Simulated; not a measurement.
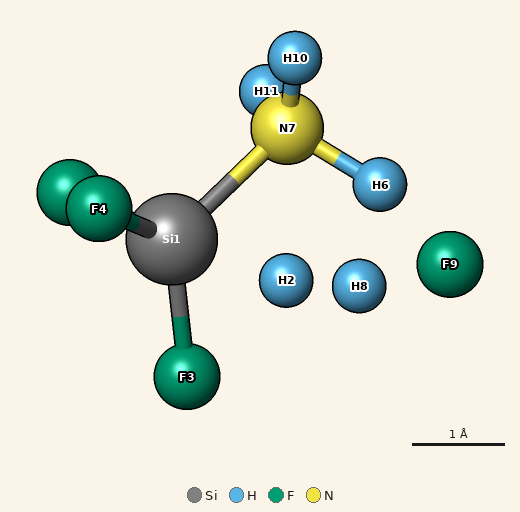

*The input geometry (ball-and-stick view, seen at a tilt; atoms are numbered from 1 in the order of the input).*

Bond lengths as drawn: F–Si 1.61 to 1.63 Å, H–N 1.02 to 1.19 Å and N–Si 1.84 Å.

# Molecular dynamics, with input and output: SiNH5F4 (part 1 of 3)

The run: molecular dynamics of SiNH5F4. Method and program: RKS B3LYP-D4/def2-SVP.

It belongs to a series of runs on one base structure; here: dynamics from the highest image of the converged band. Figures and captions count atoms from 1; the log counts them from 0 in places.

What the program printed
```
Engine: dft, aarch64-unknown-linux-gnu
Functional definition: B3LYP
  parameter a0 = 0.2
  parameter ax = 0.72
  parameter ac = 0.81
  exchange = (1 - a0 - ax)*slater_x + ax*b88_x + a0*exact_x
  correlation = (1 - ac)*vwn_rpa_c + ac*lyp_c
1156 factors; integrals over basis functions are off by at most 4.4e-4 eV
mean field evaluation 1: about -20301.1566 eV, gradient 7.0e1 eV
mean field evaluation 2: about -20293.6923 eV, gradient 9.8e1 eV
mean field evaluation 4: about -20309.0065 eV, gradient 3.4e0 eV
mean field evaluation 8: about -20309.0382 eV, gradient 2.0e-1 eV
mean field evaluation 16: about -20309.0383 eV, gradient 3.8e-5 eV
mean field -20309.03828431 eV, -746.3433909880 hartree, gradient 3.8e-5 eV, S^2 0.000000; 0 other end points of the search recorded, 0 dependent functions left out
the calculation of the forces begins
reference -20309.03849587 eV, -746.3433987626 hartree; 31, 31 occupied and 82, 82 virtual orbitals, 1156 factors
md step     0: t =     0.00 fs  T =   100.0 K  F+E_penalty+E_count = -20309.36610256 eV  E_kin = 0.116334 eV  conserved = -20309.24976857 eV  (26 SCF iters)
these checks for a lower state are left out or cut short: starts, cluster_reference, orbital_swaps, neighbouring_geometries, increment
1156 factors; integrals over basis functions are off by at most 4.6e-4 eV
mean field -20309.03600768 eV, -746.3433073230 hartree, gradient 7.7e-6 eV, S^2 0.000000; 0 other end points of the search recorded, 0 dependent functions left out
the calculation of the forces begins
reference -20309.03621957 eV, -746.3433151101 hartree; 31, 31 occupied and 82, 82 virtual orbitals, 1156 factors
md step     1: t =     0.50 fs  T =    98.2 K  F+E_penalty+E_count = -20309.36390721 eV  E_kin = 0.114189 eV  conserved = -20309.24971845 eV  (30 SCF iters)
[... from here on the SCF iterations and repeated set-up lines of each step are left out, up to the last step ...]
md step     2: t =     1.00 fs  T =    93.3 K  F+E_penalty+E_count = -20309.35810110 eV  E_kin = 0.108489 eV  conserved = -20309.24961257 eV  (30 SCF iters)
md step     3: t =     1.50 fs  T =    86.7 K  F+E_penalty+E_count = -20309.35031261 eV  E_kin = 0.100820 eV  conserved = -20309.24949217 eV  (30 SCF iters)
md step     4: t =     2.00 fs  T =    80.0 K  F+E_penalty+E_count = -20309.34242370 eV  E_kin = 0.093029 eV  conserved = -20309.24939505 eV  (30 SCF iters)
md step     5: t =     2.50 fs  T =    74.5 K  F+E_penalty+E_count = -20309.33596430 eV  E_kin = 0.086617 eV  conserved = -20309.24934699 eV  (23 SCF iters)
md step     6: t =     3.00 fs  T =    70.8 K  F+E_penalty+E_count = -20309.33169770 eV  E_kin = 0.082341 eV  conserved = -20309.24935719 eV  (23 SCF iters)
md step     7: t =     3.50 fs  T =    68.8 K  F+E_penalty+E_count = -20309.32946868 eV  E_kin = 0.080051 eV  conserved = -20309.24941809 eV  (22 SCF iters)
md step     8: t =     4.00 fs  T =    67.8 K  F+E_penalty+E_count = -20309.32832941 eV  E_kin = 0.078824 eV  conserved = -20309.24950544 eV  (24 SCF iters)
md step     9: t =     4.50 fs  T =    66.5 K  F+E_penalty+E_count = -20309.32692981 eV  E_kin = 0.077347 eV  conserved = -20309.24958306 eV  (22 SCF iters)
md step    10: t =     5.00 fs  T =    64.0 K  F+E_penalty+E_count = -20309.32409818 eV  E_kin = 0.074487 eV  conserved = -20309.24961138 eV  (22 SCF iters)
md step    11: t =     5.50 fs  T =    60.1 K  F+E_penalty+E_count = -20309.31945081 eV  E_kin = 0.069885 eV  conserved = -20309.24956532 eV  (23 SCF iters)
md step    12: t =     6.00 fs  T =    55.3 K  F+E_penalty+E_count = -20309.31375993 eV  E_kin = 0.064307 eV  conserved = -20309.24945277 eV  (23 SCF iters)
md step    13: t =     6.50 fs  T =    51.1 K  F+E_penalty+E_count = -20309.30880477 eV  E_kin = 0.059484 eV  conserved = -20309.24932114 eV  (24 SCF iters)
md step    14: t =     7.00 fs  T =    49.3 K  F+E_penalty+E_count = -20309.30662857 eV  E_kin = 0.057390 eV  conserved = -20309.24923814 eV  (23 SCF iters)
md step    15: t =     7.50 fs  T =    50.9 K  F+E_penalty+E_count = -20309.30850603 eV  E_kin = 0.059254 eV  conserved = -20309.24925192 eV  (23 SCF iters)
md step    16: t =     8.00 fs  T =    55.8 K  F+E_penalty+E_count = -20309.31421922 eV  E_kin = 0.064861 eV  conserved = -20309.24935799 eV  (22 SCF iters)
md step    17: t =     8.50 fs  T =    62.4 K  F+E_penalty+E_count = -20309.32212553 eV  E_kin = 0.072624 eV  conserved = -20309.24950144 eV  (23 SCF iters)
md step    18: t =     9.00 fs  T =    69.1 K  F+E_penalty+E_count = -20309.32998575 eV  E_kin = 0.080373 eV  conserved = -20309.24961240 eV  (30 SCF iters)
md step    19: t =     9.50 fs  T =    74.3 K  F+E_penalty+E_count = -20309.33603142 eV  E_kin = 0.086386 eV  conserved = -20309.24964552 eV  (30 SCF iters)
md step    20: t =    10.00 fs  T =    77.4 K  F+E_penalty+E_count = -20309.33968252 eV  E_kin = 0.090087 eV  conserved = -20309.24959600 eV  (27 SCF iters)
md step    21: t =    10.50 fs  T =    79.2 K  F+E_penalty+E_count = -20309.34165081 eV  E_kin = 0.092160 eV  conserved = -20309.24949121 eV  (29 SCF iters)
md step    22: t =    11.00 fs  T =    80.9 K  F+E_penalty+E_count = -20309.34353567 eV  E_kin = 0.094164 eV  conserved = -20309.24937162 eV  (30 SCF iters)
md step    23: t =    11.50 fs  T =    84.2 K  F+E_penalty+E_count = -20309.34719790 eV  E_kin = 0.097924 eV  conserved = -20309.24927385 eV  (30 SCF iters)
md step    24: t =    12.00 fs  T =    90.2 K  F+E_penalty+E_count = -20309.35417481 eV  E_kin = 0.104953 eV  conserved = -20309.24922183 eV  (30 SCF iters)
md step    25: t =    12.50 fs  T =    99.8 K  F+E_penalty+E_count = -20309.36529123 eV  E_kin = 0.116068 eV  conserved = -20309.24922370 eV  (30 SCF iters)
md step    26: t =    13.00 fs  T =   112.8 K  F+E_penalty+E_count = -20309.38052792 eV  E_kin = 0.131256 eV  conserved = -20309.24927151 eV  (29 SCF iters)
md step    27: t =    13.50 fs  T =   128.8 K  F+E_penalty+E_count = -20309.39915730 eV  E_kin = 0.149816 eV  conserved = -20309.24934144 eV  (30 SCF iters)
md step    28: t =    14.00 fs  T =   146.8 K  F+E_penalty+E_count = -20309.42013072 eV  E_kin = 0.170731 eV  conserved = -20309.24939950 eV  (30 SCF iters)
md step    29: t =    14.50 fs  T =   166.1 K  F+E_penalty+E_count = -20309.44263519 eV  E_kin = 0.193224 eV  conserved = -20309.24941072 eV  (29 SCF iters)
md step    30: t =    15.00 fs  T =   186.8 K  F+E_penalty+E_count = -20309.46662660 eV  E_kin = 0.217260 eV  conserved = -20309.24936622 eV  (28 SCF iters)
md step    31: t =    15.50 fs  T =   209.5 K  F+E_penalty+E_count = -20309.49296886 eV  E_kin = 0.243663 eV  conserved = -20309.24930538 eV  (29 SCF iters)
md step    32: t =    16.00 fs  T =   235.2 K  F+E_penalty+E_count = -20309.52287952 eV  E_kin = 0.273576 eV  conserved = -20309.24930310 eV  (29 SCF iters)
md step    33: t =    16.50 fs  T =   264.3 K  F+E_penalty+E_count = -20309.55683163 eV  E_kin = 0.307415 eV  conserved = -20309.24941695 eV  (29 SCF iters, 3 dispersion substeps)
md step    34: t =    17.00 fs  T =   295.5 K  F+E_penalty+E_count = -20309.59347793 eV  E_kin = 0.343782 eV  conserved = -20309.24969551 eV  (28 SCF iters, 3 dispersion substeps)
md step    35: t =    17.50 fs  T =   325.9 K  F+E_penalty+E_count = -20309.62920687 eV  E_kin = 0.379097 eV  conserved = -20309.25011000 eV  (29 SCF iters, 3 dispersion substeps)
md step    36: t =    18.00 fs  T =   350.8 K  F+E_penalty+E_count = -20309.65868451 eV  E_kin = 0.408130 eV  conserved = -20309.25055439 eV  (27 SCF iters, 3 dispersion substeps)
md step    37: t =    18.50 fs  T =   365.9 K  F+E_penalty+E_count = -20309.67652666 eV  E_kin = 0.425677 eV  conserved = -20309.25084967 eV  (27 SCF iters, 3 dispersion substeps)
md step    38: t =    19.00 fs  T =   369.0 K  F+E_penalty+E_count = -20309.68000062 eV  E_kin = 0.429233 eV  conserved = -20309.25076724 eV  (27 SCF iters, 3 dispersion substeps)
md step    39: t =    19.50 fs  T =   362.8 K  F+E_penalty+E_count = -20309.67226148 eV  E_kin = 0.422107 eV  conserved = -20309.25015403 eV  (27 SCF iters, 3 dispersion substeps)
md step    40: t =    20.00 fs  T =   356.7 K  F+E_penalty+E_count = -20309.66411697 eV  E_kin = 0.414918 eV  conserved = -20309.24919880 eV  (24 SCF iters, 3 dispersion substeps)
md step    41: t =    20.50 fs  T =   362.9 K  F+E_penalty+E_count = -20309.67065527 eV  E_kin = 0.422123 eV  conserved = -20309.24853190 eV  (24 SCF iters, 3 dispersion substeps)
md step    42: t =    21.00 fs  T =   389.5 K  F+E_penalty+E_count = -20309.70191813 eV  E_kin = 0.453179 eV  conserved = -20309.24873936 eV  (25 SCF iters, 3 dispersion substeps)
md step    43: t =    21.50 fs  T =   434.1 K  F+E_penalty+E_count = -20309.75468510 eV  E_kin = 0.504982 eV  conserved = -20309.24970355 eV  (24 SCF iters, 3 dispersion substeps)
md step    44: t =    22.00 fs  T =   484.3 K  F+E_penalty+E_count = -20309.81417492 eV  E_kin = 0.563446 eV  conserved = -20309.25072865 eV  (25 SCF iters, 3 dispersion substeps)
md step    45: t =    22.50 fs  T =   526.7 K  F+E_penalty+E_count = -20309.86399930 eV  E_kin = 0.612736 eV  conserved = -20309.25126302 eV  (24 SCF iters, 3 dispersion substeps)
md step    46: t =    23.00 fs  T =   553.0 K  F+E_penalty+E_count = -20309.89456828 eV  E_kin = 0.643326 eV  conserved = -20309.25124240 eV  (27 SCF iters, 3 dispersion substeps)
md step    47: t =    23.50 fs  T =   562.0 K  F+E_penalty+E_count = -20309.90471424 eV  E_kin = 0.653829 eV  conserved = -20309.25088519 eV  (27 SCF iters, 3 dispersion substeps)
md step    48: t =    24.00 fs  T =   557.4 K  F+E_penalty+E_count = -20309.89889602 eV  E_kin = 0.648486 eV  conserved = -20309.25041017 eV  (28 SCF iters, 3 dispersion substeps)
md step    49: t =    24.50 fs  T =   545.0 K  F+E_penalty+E_count = -20309.88396303 eV  E_kin = 0.634031 eV  conserved = -20309.24993193 eV  (28 SCF iters, 3 dispersion substeps)
md step    50: t =    25.00 fs  T =   531.0 K  F+E_penalty+E_count = -20309.86722476 eV  E_kin = 0.617735 eV  conserved = -20309.24948965 eV  (28 SCF iters, 3 dispersion substeps)
md step    51: t =    25.50 fs  T =   521.4 K  F+E_penalty+E_count = -20309.85562595 eV  E_kin = 0.606519 eV  conserved = -20309.24910680 eV  (27 SCF iters, 3 dispersion substeps)
md step    52: t =    26.00 fs  T =   521.2 K  F+E_penalty+E_count = -20309.85521958 eV  E_kin = 0.606389 eV  conserved = -20309.24883082 eV  (28 SCF iters, 3 dispersion substeps)
md step    53: t =    26.50 fs  T =   534.3 K  F+E_penalty+E_count = -20309.87033242 eV  E_kin = 0.621591 eV  conserved = -20309.24874115 eV  (27 SCF iters, 3 dispersion substeps)
md step    54: t =    27.00 fs  T =   561.6 K  F+E_penalty+E_count = -20309.90229477 eV  E_kin = 0.653364 eV  conserved = -20309.24893048 eV  (28 SCF iters, 3 dispersion substeps)
md step    55: t =    27.50 fs  T =   600.5 K  F+E_penalty+E_count = -20309.94807490 eV  E_kin = 0.698617 eV  conserved = -20309.24945760 eV  (28 SCF iters, 3 dispersion substeps)
md step    56: t =    28.00 fs  T =   644.0 K  F+E_penalty+E_count = -20309.99952922 eV  E_kin = 0.749229 eV  conserved = -20309.25029990 eV  (28 SCF iters, 3 dispersion substeps)
md step    57: t =    28.50 fs  T =   681.4 K  F+E_penalty+E_count = -20310.04404009 eV  E_kin = 0.792737 eV  conserved = -20309.25130349 eV  (27 SCF iters, 3 dispersion substeps)
md step    58: t =    29.00 fs  T =   700.7 K  F+E_penalty+E_count = -20310.06731056 eV  E_kin = 0.815199 eV  conserved = -20309.25211199 eV  (28 SCF iters, 3 dispersion substeps)
md step    59: t =    29.50 fs  T =   693.8 K  F+E_penalty+E_count = -20310.05922908 eV  E_kin = 0.807097 eV  conserved = -20309.25213164 eV  (24 SCF iters, 3 dispersion substeps)
md step    60: t =    30.00 fs  T =   663.5 K  F+E_penalty+E_count = -20310.02268657 eV  E_kin = 0.771842 eV  conserved = -20309.25084505 eV  (25 SCF iters, 3 dispersion substeps)
md step    61: t =    30.50 fs  T =   628.7 K  F+E_penalty+E_count = -20309.97999294 eV  E_kin = 0.731338 eV  conserved = -20309.24865502 eV  (24 SCF iters, 3 dispersion substeps)
md step    62: t =    31.00 fs  T =   617.1 K  F+E_penalty+E_count = -20309.96517020 eV  E_kin = 0.717908 eV  conserved = -20309.24726242 eV  (24 SCF iters, 3 dispersion substeps)
md step    63: t =    31.50 fs  T =   645.4 K  F+E_penalty+E_count = -20309.99891807 eV  E_kin = 0.750841 eV  conserved = -20309.24807746 eV  (25 SCF iters, 3 dispersion substeps)
md step    64: t =    32.00 fs  T =   703.8 K  F+E_penalty+E_count = -20310.06906162 eV  E_kin = 0.818710 eV  conserved = -20309.25035124 eV  (25 SCF iters, 3 dispersion substeps)
md step    65: t =    32.50 fs  T =   764.0 K  F+E_penalty+E_count = -20310.14099293 eV  E_kin = 0.888830 eV  conserved = -20309.25216249 eV  (25 SCF iters, 3 dispersion substeps)
md step    66: t =    33.00 fs  T =   801.7 K  F+E_penalty+E_count = -20310.18525301 eV  E_kin = 0.932703 eV  conserved = -20309.25254997 eV  (24 SCF iters, 3 dispersion substeps)
md step    67: t =    33.50 fs  T =   809.1 K  F+E_penalty+E_count = -20310.19304160 eV  E_kin = 0.941234 eV  conserved = -20309.25180756 eV  (25 SCF iters, 3 dispersion substeps)
md step    68: t =    34.00 fs  T =   793.2 K  F+E_penalty+E_count = -20310.17343062 eV  E_kin = 0.922805 eV  conserved = -20309.25062546 eV  (27 SCF iters, 3 dispersion substeps)
md step    69: t =    34.50 fs  T =   768.4 K  F+E_penalty+E_count = -20310.14343000 eV  E_kin = 0.893893 eV  conserved = -20309.24953696 eV  (27 SCF iters, 3 dispersion substeps)
md step    70: t =    35.00 fs  T =   748.4 K  F+E_penalty+E_count = -20310.11950819 eV  E_kin = 0.870683 eV  conserved = -20309.24882498 eV  (27 SCF iters, 3 dispersion substeps)
md step    71: t =    35.50 fs  T =   742.9 K  F+E_penalty+E_count = -20310.11277344 eV  E_kin = 0.864214 eV  conserved = -20309.24855982 eV  (27 SCF iters, 3 dispersion substeps)
md step    72: t =    36.00 fs  T =   755.5 K  F+E_penalty+E_count = -20310.12753152 eV  E_kin = 0.878866 eV  conserved = -20309.24866584 eV  (28 SCF iters, 3 dispersion substeps)
md step    73: t =    36.50 fs  T =   785.0 K  F+E_penalty+E_count = -20310.16221894 eV  E_kin = 0.913195 eV  conserved = -20309.24902366 eV  (28 SCF iters, 3 dispersion substeps)
md step    74: t =    37.00 fs  T =   826.6 K  F+E_penalty+E_count = -20310.21115480 eV  E_kin = 0.961583 eV  conserved = -20309.24957228 eV  (28 SCF iters, 3 dispersion substeps)
md step    75: t =    37.50 fs  T =   872.8 K  F+E_penalty+E_count = -20310.26563796 eV  E_kin = 1.015317 eV  conserved = -20309.25032073 eV  (28 SCF iters, 3 dispersion substeps)
md step    76: t =    38.00 fs  T =   913.7 K  F+E_penalty+E_count = -20310.31415123 eV  E_kin = 1.062900 eV  conserved = -20309.25125159 eV  (28 SCF iters, 3 dispersion substeps)
md step    77: t =    38.50 fs  T =   937.9 K  F+E_penalty+E_count = -20310.34317856 eV  E_kin = 1.091057 eV  conserved = -20309.25212159 eV  (25 SCF iters, 3 dispersion substeps)
md step    78: t =    39.00 fs  T =   936.2 K  F+E_penalty+E_count = -20310.34146131 eV  E_kin = 1.089145 eV  conserved = -20309.25231630 eV  (24 SCF iters, 3 dispersion substeps)
md step    79: t =    39.50 fs  T =   909.5 K  F+E_penalty+E_count = -20310.30919557 eV  E_kin = 1.058035 eV  conserved = -20309.25116087 eV  (24 SCF iters, 3 dispersion substeps)
md step    80: t =    40.00 fs  T =   874.9 K  F+E_penalty+E_count = -20310.26670970 eV  E_kin = 1.017772 eV  conserved = -20309.24893748 eV  (26 SCF iters, 3 dispersion substeps)
md step    81: t =    40.50 fs  T =   860.4 K  F+E_penalty+E_count = -20310.24835489 eV  E_kin = 1.000899 eV  conserved = -20309.24745540 eV  (24 SCF iters, 3 dispersion substeps)
md step    82: t =    41.00 fs  T =   883.4 K  F+E_penalty+E_count = -20310.27597719 eV  E_kin = 1.027686 eV  conserved = -20309.24829137 eV  (25 SCF iters, 3 dispersion substeps)
md step    83: t =    41.50 fs  T =   934.0 K  F+E_penalty+E_count = -20310.33720864 eV  E_kin = 1.086604 eV  conserved = -20309.25060447 eV  (25 SCF iters, 3 dispersion substeps)
md step    84: t =    42.00 fs  T =   984.0 K  F+E_penalty+E_count = -20310.39705464 eV  E_kin = 1.144742 eV  conserved = -20309.25231275 eV  (25 SCF iters, 3 dispersion substeps)
md step    85: t =    42.50 fs  T =  1010.0 K  F+E_penalty+E_count = -20310.42754362 eV  E_kin = 1.175015 eV  conserved = -20309.25252858 eV  (25 SCF iters, 3 dispersion substeps)
md step    86: t =    43.00 fs  T =  1006.2 K  F+E_penalty+E_count = -20310.42229603 eV  E_kin = 1.170576 eV  conserved = -20309.25171997 eV  (25 SCF iters, 3 dispersion substeps)
md step    87: t =    43.50 fs  T =   980.6 K  F+E_penalty+E_count = -20310.39135274 eV  E_kin = 1.140739 eV  conserved = -20309.25061407 eV  (24 SCF iters, 3 dispersion substeps)
md step    88: t =    44.00 fs  T =   946.4 K  F+E_penalty+E_count = -20310.35065807 eV  E_kin = 1.101021 eV  conserved = -20309.24963734 eV  (28 SCF iters, 3 dispersion substeps)
md step    89: t =    44.50 fs  T =   916.5 K  F+E_penalty+E_count = -20310.31510547 eV  E_kin = 1.066156 eV  conserved = -20309.24894925 eV  (29 SCF iters, 3 dispersion substeps)
md step    90: t =    45.00 fs  T =   899.9 K  F+E_penalty+E_count = -20310.29550439 eV  E_kin = 1.046907 eV  conserved = -20309.24859718 eV  (28 SCF iters, 3 dispersion substeps)
md step    91: t =    45.50 fs  T =   901.6 K  F+E_penalty+E_count = -20310.29748826 eV  E_kin = 1.048898 eV  conserved = -20309.24858983 eV  (27 SCF iters, 3 dispersion substeps)
md step    92: t =    46.00 fs  T =   921.7 K  F+E_penalty+E_count = -20310.32118392 eV  E_kin = 1.072252 eV  conserved = -20309.24893144 eV  (28 SCF iters, 3 dispersion substeps)
md step    93: t =    46.50 fs  T =   955.4 K  F+E_penalty+E_count = -20310.36112407 eV  E_kin = 1.111489 eV  conserved = -20309.24963496 eV  (28 SCF iters, 3 dispersion substeps)
md step    94: t =    47.00 fs  T =   993.3 K  F+E_penalty+E_count = -20310.40624547 eV  E_kin = 1.155560 eV  conserved = -20309.25068537 eV  (28 SCF iters, 3 dispersion substeps)
md step    95: t =    47.50 fs  T =  1021.8 K  F+E_penalty+E_count = -20310.44058944 eV  E_kin = 1.188681 eV  conserved = -20309.25190812 eV  (28 SCF iters, 3 dispersion substeps)
md step    96: t =    48.00 fs  T =  1026.3 K  F+E_penalty+E_count = -20310.44666433 eV  E_kin = 1.193889 eV  conserved = -20309.25277540 eV  (28 SCF iters, 3 dispersion substeps)
md step    97: t =    48.50 fs  T =   998.5 K  F+E_penalty+E_count = -20310.41397644 eV  E_kin = 1.161557 eV  conserved = -20309.25241916 eV  (28 SCF iters, 3 dispersion substeps)
md step    98: t =    49.00 fs  T =   946.5 K  F+E_penalty+E_count = -20310.35149664 eV  E_kin = 1.101131 eV  conserved = -20309.25036521 eV  (28 SCF iters, 3 dispersion substeps)
md step    99: t =    49.50 fs  T =   898.1 K  F+E_penalty+E_count = -20310.29257678 eV  E_kin = 1.044789 eV  conserved = -20309.24778737 eV  (28 SCF iters, 3 dispersion substeps)
md step   100: t =    50.00 fs  T =   884.5 K  F+E_penalty+E_count = -20310.27603767 eV  E_kin = 1.028917 eV  conserved = -20309.24712072 eV  (25 SCF iters, 3 dispersion substeps)
md step   101: t =    50.50 fs  T =   913.3 K  F+E_penalty+E_count = -20310.31158723 eV  E_kin = 1.062456 eV  conserved = -20309.24913103 eV  (28 SCF iters, 3 dispersion substeps)
md step   102: t =    51.00 fs  T =   960.6 K  F+E_penalty+E_count = -20310.36936108 eV  E_kin = 1.117559 eV  conserved = -20309.25180197 eV  (28 SCF iters, 3 dispersion substeps)
md step   103: t =    51.50 fs  T =   992.7 K  F+E_penalty+E_count = -20310.40794551 eV  E_kin = 1.154892 eV  conserved = -20309.25305304 eV  (29 SCF iters, 3 dispersion substeps)
md step   104: t =    52.00 fs  T =   990.8 K  F+E_penalty+E_count = -20310.40526998 eV  E_kin = 1.152651 eV  conserved = -20309.25261939 eV  (28 SCF iters, 3 dispersion substeps)
md step   105: t =    52.50 fs  T =   957.1 K  F+E_penalty+E_count = -20310.36479721 eV  E_kin = 1.113483 eV  conserved = -20309.25131410 eV  (28 SCF iters, 3 dispersion substeps)
md step   106: t =    53.00 fs  T =   906.7 K  F+E_penalty+E_count = -20310.30469543 eV  E_kin = 1.054765 eV  conserved = -20309.24993057 eV  (29 SCF iters, 3 dispersion substeps)
md step   107: t =    53.50 fs  T =   856.8 K  F+E_penalty+E_count = -20310.24569593 eV  E_kin = 0.996793 eV  conserved = -20309.24890269 eV  (29 SCF iters, 3 dispersion substeps)
md step   108: t =    54.00 fs  T =   821.2 K  F+E_penalty+E_count = -20310.20376672 eV  E_kin = 0.955380 eV  conserved = -20309.24838676 eV  (27 SCF iters, 3 dispersion substeps)
md step   109: t =    54.50 fs  T =   806.9 K  F+E_penalty+E_count = -20310.18712894 eV  E_kin = 0.938743 eV  conserved = -20309.24838569 eV  (28 SCF iters, 3 dispersion substeps)
md step   110: t =    55.00 fs  T =   814.1 K  F+E_penalty+E_count = -20310.19589352 eV  E_kin = 0.947061 eV  conserved = -20309.24883228 eV  (27 SCF iters, 3 dispersion substeps)
```

Time and hardware: the B3LYP-D4/def2-SVP dynamics run behind this (11 atoms in its input) took 9.5 min (wall time) on 2 threads of Arm Neoverse V1, with a peak memory of 0.26 GiB. Launch command: `dft run input.yaml --threads 2 --pin off --max-ram 3072MiB --backend cpu --events-out ev --progress --plain --runs-dir out`. The host was shared, so the time is rough. The program was a development build.
